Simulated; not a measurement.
# Ti seen along its three axes

Ti in the tetragonal space group I4/mmm, with a = 3.372 Å and c = 2.905 Å. Cell and atoms were relaxed with PBEsol.

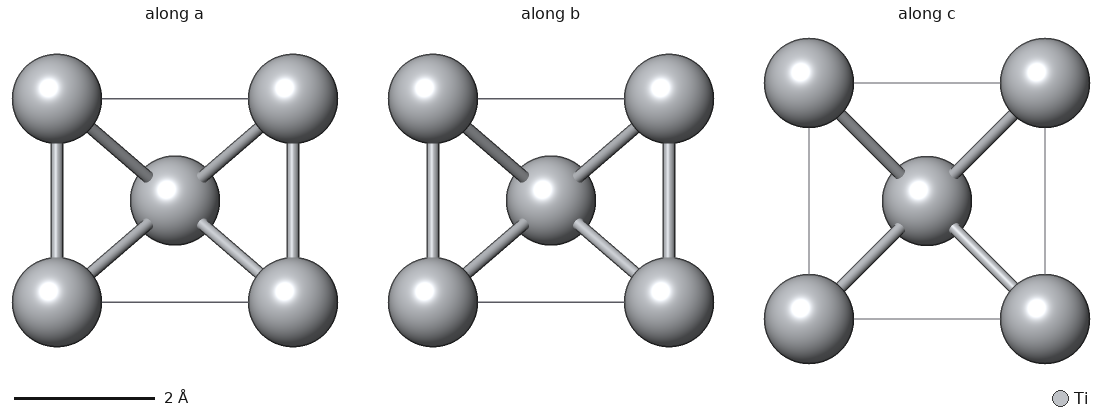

Down c the outline of the cell is a square, 3.37 Å on a side. The other two views show the cell's height c = 2.90 Å.

Atoms that lie behind one another merge in such a view: the 9 balls drawn show at 5 places down a, 5 places down b and 5 places down c.

The structure was constructed for the calculation and doesn't come from an experiment.

The run (cell relaxation, PBEsol, Ti, 1 atom, k-mesh 18×18×18, cutoff 420 eV) took 5.4 s on 4 threads of Arm Neoverse V1, shared host.
